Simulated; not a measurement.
**F-CC-F chair bilayer (AB) in a perpendicular field**

Aim: how the F-CC-F chair bilayer (AB) screens a field along its normal, and what the field does to its bands. A positive field points along +c.

Program: an electronic-structure code. Level of theory: plane-wave DFT, PBE-D3(BJ), built-in PAW (set soft_1); PAW set soft_1, in the first sound run; inputs show where later runs differ. Results are calculated unless marked as measured.

## Step 1: Set-up

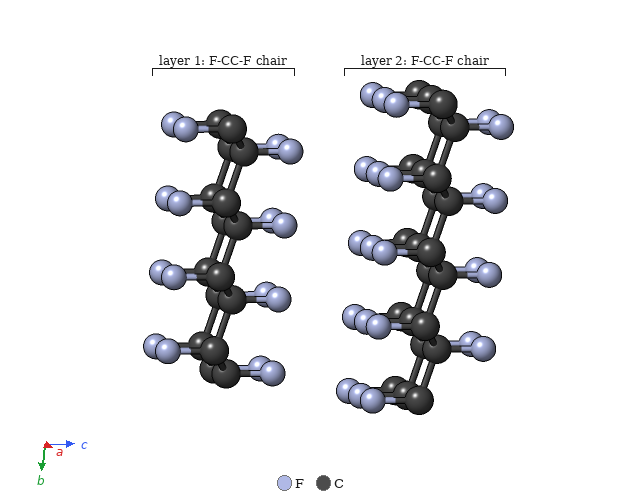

The cell as given, from the side, with the c axis across the page (fluorine light blue, carbon dark grey). 2×4×1 cells are drawn. Some periodic images of atoms are drawn too.

The cell holds 8 atoms: 4 F and 4 C. Cell: a = 2.508 Å, b = 2.508 Å, c = 49.033 Å, α = 90.0°, β = 90.0°, γ = 120.0°. Regions: layer 1: F-CC-F chair, 4 atoms (2 F and 2 C); layer 2: F-CC-F chair, 4 atoms (2 F and 2 C). Vacuum lies along c.

Coordinates:

```cif
data_structure
_symmetry_space_group_name_H-M 'P 1'
_symmetry_Int_Tables_number 1
_cell_length_a 2.5080
_cell_length_b 2.5080
_cell_length_c 49.0333
_cell_angle_alpha 90.000
_cell_angle_beta 90.000
_cell_angle_gamma 120.000
_cell_volume 267.10
loop_
_atom_site_label
_atom_site_type_symbol
_atom_site_fract_x
_atom_site_fract_y
_atom_site_fract_z
_atom_site_occupancy
F1 F 0.66667 0.33333 0.40789 1
C2 C 0.66667 0.33333 0.43501 1
C3 C 0.33333 0.66667 0.44534 1
F4 F 0.33333 0.66667 0.47247 1
F5 F 0.00000 0.00000 0.52753 1
C6 C 0.00000 0.00000 0.55466 1
C7 C 0.66667 0.33333 0.56499 1
F8 F 0.66667 0.33333 0.59211 1
```

## Step 2: Relaxing the slab

The starting cell is a guess, so the in-plane lattice and the atoms are relaxed first, with the slab cut off from its images along the normal.

Contents of input.yaml:

```yaml
crystal:
  lattice:
    - [2.508, 0.0, 0.0]
    - [-1.254, 2.1719917127, 0.0]
    - [0.0, 0.0, 49.0333333347]
  atoms:
    - { symbol: F, position: [0.6666666667, 0.3333333333, 0.407885792] }
    - { symbol: C, position: [0.6666666667, 0.3333333333, 0.4350101972] }
    - { symbol: C, position: [0.3333333333, 0.6666666667, 0.4453433039] }
    - { symbol: F, position: [0.3333333333, 0.6666666667, 0.4724677091] }
    - { symbol: F, position: [0.0, 0.0, 0.5275322909] }
    - { symbol: C, position: [0.0, 0.0, 0.5546566961] }
    - { symbol: C, position: [0.6666666667, 0.3333333333, 0.5649898028] }
    - { symbol: F, position: [0.6666666667, 0.3333333333, 0.592114208] }
  periodic: [true, true, false]
kpoints:
  mp_grid: { grid: [18, 18, 1] }
hamiltonian:
  xc: pbe
  dispersion: d3bj
  pseudopotentials: { kind: paw, paw: { folder: soft_1 } }
scf:
  occupations: { method: fermi_dirac, width: 0.05 }
  convergence: { dr2_threshold: 1.0e-09 }
relax:
  f_tol: 0.004
  max_steps: 90
  cell: {}
output:
  write_potential: true
  write_density: true
  volumetric_format: npy
```

The run is started by

```sh
$ dft run input.yaml --threads 4 --pin off --max-ram 6144MiB --backend cpu --events-out ev --progress --plain --runs-dir out
```

Numbers of over 12 decimals in the logs are rounded to 6 here.

The program printed:

```text
Warning: relax.cell: scf.convergence.dr2_threshold = 1e-9 eV is looser than the 2.20831122508e-10 eV advised for a relaxation that steers and ends on the stress (1e-10 eV for each atom of the cell: 8, times the square of relax.cell.stress_2d_tol = 0.05 N/m over 19.0 Å (the atoms' height at the walk's start and 5 Å past either face), 2.627e-2 GPa, over a crystal's default 0.05). What an SCF threshold leaves in a stress goes as its square root, and in the free energy as the threshold itself, and one threshold admits the most on a small cell: [figures from the program's tests cut] Set scf.convergence.dr2_threshold to 2.20831122508e-10 eV or tighter. [rest of the remark cut]
Engine: dft, aarch64-unknown-linux-gnu
Pseudopotentials: kind: paw
Pseudopotential: F, paw, valence charge 7, recommended cutoff 420 eV (normal), soft_1/F.paw
Pseudopotential: C, paw, valence charge 4, recommended cutoff 420 eV (normal), soft_1/C.paw
Functional definition: PBE
  parameter kappa = 0.804
  parameter beta = 0.066725
  exchange = pbe_x(kappa = kappa, mu = beta*pi^2/3)
  correlation = pbe_c(beta = beta)
Crystal: 8 atoms, lattice volume = 267.102 Å³
Basis set: ecut = 420 eV, 5233 PW (Γ), exchange–correlation on 36×36×720 points (8 copies of the dense FFT grid, shifted against one another)
Bands: 30, of which v1, the nominal top of the filled ones, is band 22 counted from 1 (21 counted from 0)
Symmetry: 12 space group operations
Space group: P-3m1 (ITA 164), of the structure as read, at distance tolerance 6.4e-5 Å
k-points: 37 of 324
Non-local potential: F, projectors of the file, l = 0: 2, l = 1: 2, l = 2: 1
Non-local potential: C, projectors of the file, l = 0: 2, l = 1: 2, l = 2: 1
PAW form: soft (Blöchl's): semilocal exchange-correlation on the pseudo side does not see the compensation charge
PAW one-centre angular grid: F, 110 points (default); XC on 64 Gauss nodes
PAW one-centre angular grid: C, 110 points (default); XC on 64 Gauss nodes
Initial density: superposition of atomic densities (neutral atoms: chi_scale 0, normalization atom)
Initial wavefunctions: pseudopotential atomic-orbital guess
Functional: x = pbe(κ = 0.804, μ = 0.219515), c = pbe(β = 0.066725)
SCF iter   1: F=—  HF=-4234.624459 eV  |F-HF|=—  |Δ(HF+E_count)|=         —  Δρ=6.72e-2  dr2=5.45e0  ethr=3.10e-3  ⟨swp⟩=11.9  Hψ=8203  notcnv=0  defer=16
preconditioner: auto → Resta (q_TF=auto, 2.020 Å⁻¹)  ε∞=1.6  [insulator: Δε(μ)=3.782 eV  Ē_g=19.753 eV  σ=0.050 eV  W_gap=1.00  n_scr=30 (ndim 8)  ℏωp=15.1 eV  f_vac=0.759  D(μ)=0.00/eV (n_scr^D=0)  ε∞_Penn≈1.6  vacuum switching on, ρ_ref=2.8e-2 e/Å³]
SCF iter   2: F=—  HF=-4233.095567 eV  |F-HF|=—  |Δ(HF+E_count)|=    1.53e0  Δρ=2.92e-2  dr2=9.25e-1  ethr=3.10e-3  ⟨swp⟩=3.4  Hψ=2636  notcnv=0  defer=108
SCF iter   3: F=—  HF=-4232.945186 eV  |F-HF|=—  |Δ(HF+E_count)|=   1.50e-1  Δρ=1.22e-2  dr2=2.84e-1  ethr=2.10e-3  ⟨swp⟩=4.2  Hψ=3190  notcnv=0  defer=114
SCF iter   4: F=—  HF=-4232.880425 eV  |F-HF|=—  |Δ(HF+E_count)|=   6.48e-2  Δρ=2.04e-3  dr2=4.37e-3  ethr=6.45e-4  ⟨swp⟩=3.5  Hψ=2465  notcnv=0  defer=114
SCF iter   5: F=—  HF=-4232.881694 eV  |F-HF|=—  |Δ(HF+E_count)|=   1.27e-3  Δρ=3.43e-4  dr2=1.26e-4  ethr=9.94e-6  ⟨swp⟩=3.3  Hψ=2719  notcnv=0  defer=114
SCF iter   6: F=—  HF=-4232.881749 eV  |F-HF|=—  |Δ(HF+E_count)|=   5.50e-5  Δρ=1.66e-4  dr2=8.44e-5  ethr=2.87e-7  ⟨swp⟩=3.4  Hψ=2398  notcnv=0  defer=114
SCF iter   7: F=—  HF=-4232.881729 eV  |F-HF|=—  |Δ(HF+E_count)|=   1.93e-5  Δρ=6.24e-5  dr2=7.68e-6  ethr=1.92e-7  ⟨swp⟩=2.6  Hψ=1724  notcnv=0  defer=114
SCF iter   8: F=—  HF=-4232.881725 eV  |F-HF|=—  |Δ(HF+E_count)|=   4.79e-6  Δρ=1.43e-5  dr2=3.51e-7  ethr=1.74e-8  ⟨swp⟩=3.6  Hψ=2271  notcnv=0  defer=114
SCF iter   9: F=—  HF=-4232.881670 eV  |F-HF|=—  |Δ(HF+E_count)|=   5.40e-5  Δρ=3.06e-6  dr2=2.03e-8  ethr=7.98e-10  ⟨swp⟩=3.5  Hψ=2381  notcnv=0  defer=114
SCF iter  10: F=-4232.881670 eV  HF=-4232.881670 eV  |F-HF|=5.73e-10  |Δ(HF+E_count)|=   2.10e-9  Δρ=5.29e-7  dr2=2.92e-10  ethr=2.27e-12  ⟨swp⟩=10.3  Hψ=9759  notcnv=0
SCF 1 converged in 10 iterations: F = -4232.881670 eV  dr2 = 2.92e-10
  greatest PAW one-centre occupation: 0.934 electrons in one spin orbital (limit 2), on the F atom at site 4 (counted from 0), in its partial waves of l = 0
relax step   1: F+E_penalty+E_count = -4232.88167048 eV  Δ(F+E_penalty+E_count) = +0.000e0 eV  max|allowed force component| = 1.794e0 eV/Å  Δτ_max = 0.0000 Å  P = +22.229 N/m  Ω = 267.102 Å³  fix = [c, alpha, beta]  reactions: c +0.000 N/m  (10 SCF iters, accepted)
Crystal: 8 atoms, lattice volume = 278.990 Å³
Basis set: ecut = 420 eV, 5593 PW (Γ), exchange–correlation on 36×36×720 points (8 copies of the dense FFT grid, shifted against one another)
Initial density: handed on by an earlier stage of this run
Initial wavefunctions: those handed on with the density
iter 1 solved again at ethr=1.84e-4 eV; its pass at ethr=3.10e-3 eV (dr2=8.10e-2 eV) is discarded
SCF iter   1: F=—  HF=-4233.212674 eV  |F-HF|=—  |Δ(HF+E_count)|=         —  Δρ=6.79e-3  dr2=8.29e-2  ethr=1.84e-4  ⟨swp⟩=4.3  Hψ=8015  notcnv=0  defer=6
preconditioner: auto → Resta (q_TF=auto, 2.005 Å⁻¹)  ε∞=1.6  [insulator: Δε(μ)=3.068 eV  Ē_g=18.819 eV  σ=0.050 eV  W_gap=1.00  n_scr=30 (ndim 8)  ℏωp=14.7 eV  f_vac=0.762  D(μ)=0.00/eV (n_scr^D=0)  ε∞_Penn≈1.6  vacuum switching on, ρ_ref=2.6e-2 e/Å³]
SCF iter   2: F=—  HF=-4233.189696 eV  |F-HF|=—  |Δ(HF+E_count)|=   2.30e-2  Δρ=3.00e-3  dr2=9.63e-3  ethr=1.84e-4  ⟨swp⟩=4.3  Hψ=2237  notcnv=0  defer=16
SCF iter   3: F=—  HF=-4233.189681 eV  |F-HF|=—  |Δ(HF+E_count)|=   1.47e-5  Δρ=1.20e-3  dr2=1.80e-3  ethr=2.19e-5  ⟨swp⟩=2.9  Hψ=2473  notcnv=0  defer=21
SCF iter   4: F=—  HF=-4233.189421 eV  |F-HF|=—  |Δ(HF+E_count)|=   2.60e-4  Δρ=3.73e-4  dr2=1.64e-4  ethr=4.08e-6  ⟨swp⟩=3.1  Hψ=2350  notcnv=0  defer=25
SCF iter   5: F=—  HF=-4233.189491 eV  |F-HF|=—  |Δ(HF+E_count)|=   7.03e-5  Δρ=1.02e-4  dr2=2.72e-5  ethr=3.72e-7  ⟨swp⟩=3.1  Hψ=2275  notcnv=0  defer=25
SCF iter   6: F=—  HF=-4233.189503 eV  |F-HF|=—  |Δ(HF+E_count)|=   1.19e-5  Δρ=3.58e-5  dr2=3.07e-6  ethr=6.18e-8  ⟨swp⟩=3.1  Hψ=2129  notcnv=0  defer=25
SCF iter   7: F=—  HF=-4233.189447 eV  |F-HF|=—  |Δ(HF+E_count)|=   5.66e-5  Δρ=1.09e-5  dr2=1.42e-7  ethr=6.98e-9  ⟨swp⟩=3.1  Hψ=2326  notcnv=0  defer=25
SCF iter   8: F=—  HF=-4233.189447 eV  |F-HF|=—  |Δ(HF+E_count)|=   1.94e-7  Δρ=3.89e-6  dr2=1.53e-8  ethr=3.23e-10  ⟨swp⟩=2.9  Hψ=2259  notcnv=0  defer=25
SCF iter   9: F=-4233.189447 eV  HF=-4233.189447 eV  |F-HF|=2.02e-10  |Δ(HF+E_count)|=   2.19e-8  Δρ=6.27e-7  dr2=4.89e-10  ethr=2.27e-12  ⟨swp⟩=9.8  Hψ=9508  notcnv=0
[...]
relax step   5: F+E_penalty+E_count = -4233.24304235 eV  Δ(F+E_penalty+E_count) = -4.878e-4 eV  max|allowed force component| = 6.662e-3 eV/Å  Δτ_max = 0.0013 Å  P = -0.034 N/m  Ω = 285.244 Å³  energy of the carried Pulay correction = -1.928e-2 eV  fix = [c, alpha, beta]  reactions: c -0.000 N/m  (6 SCF iters, accepted)
relax step   6: F+E_penalty+E_count = -4233.24309557 eV  Δ(F+E_penalty+E_count) = -5.322e-5 eV  max|allowed force component| = 5.940e-3 eV/Å  Δτ_max = 0.0004 Å  P = +0.020 N/m  Ω = 285.192 Å³  energy of the carried Pulay correction = -1.923e-2 eV  fix = [c, alpha, beta]  reactions: c +0.000 N/m  (6 SCF iters, accepted)
relax step   7: F+E_penalty+E_count = -4233.24307863 eV  Δ(F+E_penalty+E_count) = +1.694e-5 eV  max|allowed force component| = 8.707e-5 eV/Å  Δτ_max = 0.0009 Å  P = +0.000 N/m  Ω = 285.211 Å³  energy of the carried Pulay correction = -1.925e-2 eV  fix = [c, alpha, beta]  reactions: c +0.000 N/m  (6 SCF iters, accepted)
relax step   8: F+E_penalty+E_count = -4233.27573890 eV  Δ(F+E_penalty+E_count) = -3.266e-2 eV  max|allowed force component| = 2.489e-3 eV/Å  Δτ_max = 0.0000 Å  P = +1.281 N/m  Ω = 285.211 Å³  fix = [c, alpha, beta]  reactions: c +0.000 N/m  stress off target by 1.28e0 N/m on what of the cell is left free  SCF on the basis re-selected at this cell (its energy is not comparable with the rows above)  (8 SCF iters)
relax step   9: F+E_penalty+E_count = -4233.27546914 eV  Δ(F+E_penalty+E_count) = +2.698e-4 eV  max|allowed force component| = 1.798e-3 eV/Å  Δτ_max = 0.0027 Å  P = +0.070 N/m  Ω = 286.483 Å³  energy of the carried Pulay correction = -1.355e-3 eV  fix = [c, alpha, beta]  reactions: c +0.000 N/m  (8 SCF iters, accepted)
relax step  10: F+E_penalty+E_count = -4233.27540241 eV  Δ(F+E_penalty+E_count) = +6.673e-5 eV  max|allowed force component| = 4.044e-4 eV/Å  Δτ_max = 0.0016 Å  P = +0.007 N/m  Ω = 286.551 Å³  energy of the carried Pulay correction = -1.428e-3 eV  fix = [c, alpha, beta]  reactions: c +0.000 N/m  (7 SCF iters, accepted)
iter 1 solved again at ethr=1.61e-7 eV; its pass at ethr=3.10e-3 eV (dr2=7.07e-5 eV) is discarded
SCF iter   1: F=—  HF=-4233.276635 eV  |F-HF|=—  |Δ(HF+E_count)|=         —  Δρ=3.02e-5  dr2=2.78e-7  ethr=1.61e-7  ⟨swp⟩=5.7  Hψ=13252  notcnv=0
preconditioner: auto → Resta (q_TF=auto, 1.996 Å⁻¹)  ε∞=1.6  [insulator: Δε(μ)=3.085 eV  Ē_g=18.387 eV  σ=0.050 eV  W_gap=1.00  n_scr=30 (ndim 8)  ℏωp=14.6 eV  f_vac=0.760  D(μ)=0.00/eV (n_scr^D=0)  ε∞_Penn≈1.6  vacuum switching on, ρ_ref=2.5e-2 e/Å³]
SCF iter   2: F=—  HF=-4233.276820 eV  |F-HF|=—  |Δ(HF+E_count)|=   1.86e-4  Δρ=1.37e-5  dr2=6.86e-8  ethr=6.32e-10  ⟨swp⟩=3.6  Hψ=2856  notcnv=0
SCF iter   3: F=—  HF=-4233.276894 eV  |F-HF|=—  |Δ(HF+E_count)|=   7.35e-5  Δρ=5.02e-6  dr2=2.12e-8  ethr=1.56e-10  ⟨swp⟩=3.2  Hψ=2337  notcnv=0
iter 4 met the thresholds in force, and the SCF goes on: an eigenvalue changes by 16.14 meV, over its tolerance of 1.17 meV (output.eigenvalues, Limitations)
SCF iter   4: F=-4233.276908 eV  HF=-4233.276907 eV  |F-HF|=1.25e-6  |Δ(HF+E_count)|=   1.34e-5  Δρ=7.98e-7  dr2=6.20e-10  ethr=2.27e-12  ⟨swp⟩=19.8  Hψ=11512  notcnv=0
SCF iter   5: F=-4233.276908 eV  HF=-4233.276908 eV  |F-HF|=6.16e-9  |Δ(HF+E_count)|=   1.25e-6  Δρ=2.54e-7  dr2=2.28e-10  ethr=1.41e-12  ⟨swp⟩=11.8  Hψ=8598  notcnv=0
SCF 11 converged in 5 iterations: F = -4233.276908 eV  dr2 = 2.28e-10
relax step  11: F+E_penalty+E_count = -4233.27690845 eV  Δ(F+E_penalty+E_count) = -1.506e-3 eV  max|allowed force component| = 2.901e-4 eV/Å  Δτ_max = 0.0000 Å  P = +0.030 N/m  Ω = 286.551 Å³  fix = [c, alpha, beta]  reactions: c +0.000 N/m  stress off target by 3.02e-2 N/m on what of the cell is left free  SCF on the basis re-selected at this cell (its energy is not comparable with the rows above)  (5 SCF iters)
basis re-selected at this cell: Δ(F+E_penalty+E_count) = -1.506e-3 eV, ΔP = +0.023 N/m vs the last step (what re-selecting the basis moved, of the pressure what is left beyond the Pulay correction that the steps carried, after the strain that the cell walked since its last selection, with what the two solves' SCF thresholds leave and, on support functions, any second-order correction that the steps lacked; it is no m [...]
WARN: The output density's exchange-correlation potential varies sharply where the density is thin. Do not read a vacuum level from v_tot or v_xc, or from such a field of the output density. On a cell that repeats whose density bears no net charge and no dipole along the vacuum's axis use v_es (v_loc + v_h of the components); under efield.dipole_correction with no amplitude use v_es + v_field, which holds any externa [...]
SCF converged after 5 iterations
an eigenvalue changed by more than its tolerance at an iteration that met the thresholds in force, so the SCF went on 1 time: the last check found none over its tolerance
Free energy (F): -4233.276908 eV
Harris-Foulkes:  -4233.276908 eV  (|F-HF|=6.16e-9)
Internal energy: -4233.276908 eV  (E = F + TS)
E sigma→0 (E₀):  -4233.276908 eV
Fermi energy:    -6.118675 eV
--- Per-component energies (eV) ---
  E_band       = -764.737817
  E_kinetic    = 1138.211780
  E_local      = -257568.648621  (includes V_loc(G=0)·N_el)
  E_nonlocal   = 440.049397
  E_hartree    = 128084.584676
  E_xc         = -493.222729
  E_vxc        = -623.376960  (∫ρ·V_xc dr)
  E_paw        = -1217.971845  (= ΣΔE_a)
  E_vpaw       = -320.143059  (= ΣTr[D̂ρ^β])
  E_aug_tail   = 0.002890  (compensation charges beyond the density's cutoff)
  E_ewald      = 125384.362738
  E_disp       = -0.645194  (pairwise vdW)
  E_smearing   = -0.000000  (= −TS)
  E_closure    = 0.000000  (closes the sum)
  Σ components = -4233.276908   (vs F -4233.276908, Δ=0.00e0)
--- Forces (eV/Å), atoms counted from 1 ---
  atom   1  F      0.00000000    -0.00000000    -0.00022539
  atom   2  C      0.00000000     0.00000000    -0.00015449
  atom   3  C      0.00000000    -0.00000000    -0.00005868
  atom   4  F     -0.00000000     0.00000000    -0.00029009
  atom   5  F      0.00000000    -0.00000000     0.00029009
  atom   6  C      0.00000000     0.00000000     0.00005868
  atom   7  C      0.00000000    -0.00000000     0.00015449
  atom   8  F      0.00000000     0.00000000     0.00022539
  max |Σ_I F_I| component: 4.63e-18 eV/Å
--- 2D stress c σ (N/m, compression-positive) ---
        0.030185      -0.000000       0.000000
       -0.000000       0.030185       0.000000
        0.000000       0.000000       0.000000
  P = ½ c Tr σ = 0.0302 N/m
--- Band table (eV; the first three rows and the last of 37) ---
  k-point 0: bands = [... 18 lower, -7.7104, -7.7104, -7.7034, -7.7034, -4.6188, -4.3470, -0.3051, -0.3051, ... 4 higher]
  k-point 1: bands = [... 18 lower, -7.9304, -7.9232, -7.7882, -7.7804, -4.4408, -4.1673, -0.2887, -0.2807, ... 4 higher]
  k-point 2: bands = [... 18 lower, -8.4692, -8.4631, -7.9882, -7.9786, -4.0239, -3.7580, -0.2368 (-0.2367°), -0.2057 (-0.2057°), ... 4 higher]
  k-point 36: bands = [... 18 lower, -11.3700, -11.3140, -10.7053, -10.7053, 1.2155, 1.2199, 1.2199, 1.2266, ... 4 higher]
  ° read free of the cell's end (the report's vacuum.weakly_bound_levels)
--- Relaxed structure (9 steps of the walk, 9 accepted, 2 SCFs on fresh bases) ---
  F+E_penalty+E_count = -4233.27690845 eV   max|allowed force component| = 2.901e-4 eV/Å   (the final SCF, on the basis selected at the relaxed cell)
  cell:  # Å, volume = 286.5506 Å³
    - [2.597704, 0, 0]
    - [-1.298852, 2.249678, 0]
    - [0, 0, 49.0333333347]
  atoms:
    - { symbol: F, position: [0.666667, 0.333333, 0.406445] }
    - { symbol: C, position: [0.666667, 0.333333, 0.434433] }
    - { symbol: C, position: [0.333333, 0.666667, 0.444464] }
    - { symbol: F, position: [0.333333, 0.666667, 0.472445] }
    - { symbol: F, position: [2.312964634097209e-18, 1.3877787809430065e-17, 0.527555] }
    - { symbol: C, position: [2.312964634097217e-18, 1.3877787809430072e-17, 0.555536] }
    - { symbol: C, position: [0.666667, 0.333333, 0.565567] }
    - { symbol: F, position: [0.666667, 0.333333, 0.593555] }
```

The job ended after 54 s (4 threads of Arm Neoverse V2, shared host; peak memory 0.75 GiB).

The steps of the relaxation:

```tsv
step	energy less that of the first step (eV)	largest force component (eV/Å)	volume (Å³)
1	0.0000	1.7942	267.10
2	-0.3078	0.8442	278.99
3	-0.3610	0.1444	284.25
4	-0.3609	0.0272	285.56
5	-0.3614	0.0067	285.24
6	-0.3614	0.0059	285.19
7	-0.3614	0.0001	285.21
8*	-0.3941	0.0025	285.21
9	-0.3938	0.0018	286.48
10	-0.3937	0.0004	286.55
11*	-0.3952	0.0003	286.55
```

Relaxation steps marked * repeat the geometry before them on a plane-wave basis chosen anew for their cell, so energy and pressure can jump there.

Forces are held to the 12 operations that the run works with; a distortion that breaks them can't arise in this run.

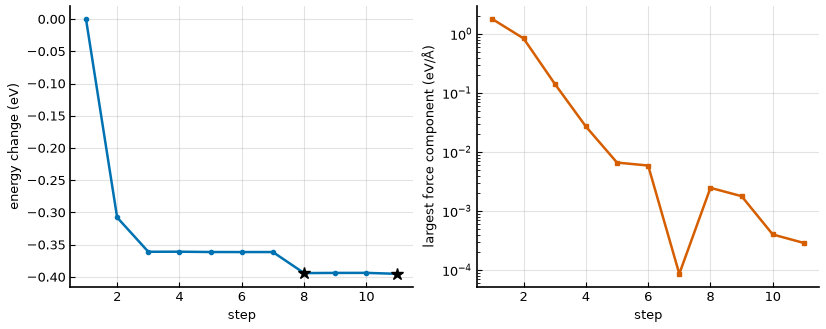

Energy and largest force along the relaxation. Stars mark steps on a basis chosen anew.

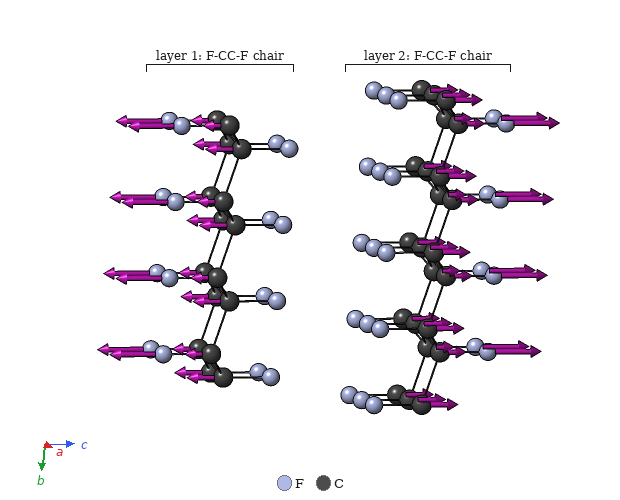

Displacements in the relaxation, exaggerated, measured against the changing cell; the longest in the cell stands for 0.07 Å. 2×4×1 cells are drawn. Some periodic images of atoms are drawn too.

```tsv
cell as run	before	after	change
a (Å)	2.508	2.598	+3.6 %
b (Å)	2.508	2.598	+3.6 %
```

The atoms that moved most (Å, along periodic axes as changes of fractional coordinates times the final cell, across vacuum about the mean position):

```tsv
atom	dx	dy	dz	length
F8	0.000	0.000	0.071	0.071
F1	0.000	0.000	-0.071	0.071
C6	0.000	0.000	0.043	0.043
C3	0.000	0.000	-0.043	0.043
C2	0.000	0.000	-0.028	0.028
C7	0.000	0.000	0.028	0.028
```

This step gave:

- gap on the k-mesh: 3.085 eV

The lattice constant a goes from 2.508 to 2.598 Å.

(Continued in part 2 of 4.)

[Logs are printed without paths, hosts, clocks, repeated set-up lines and the standing remarks that a program may print on its own settings, such as how far it seeks lower states.]

[Hosts, paths, dates, database ids (printed as entryN), source tags and the programs' standing remarks are cut or masked in the printed files.]

[Maps of the electrostatic potential energy from the program leave out the sawtooth potential of an applied field or a dipole correction, so their vacuum need not be flat; planar profiles and work functions include it.]
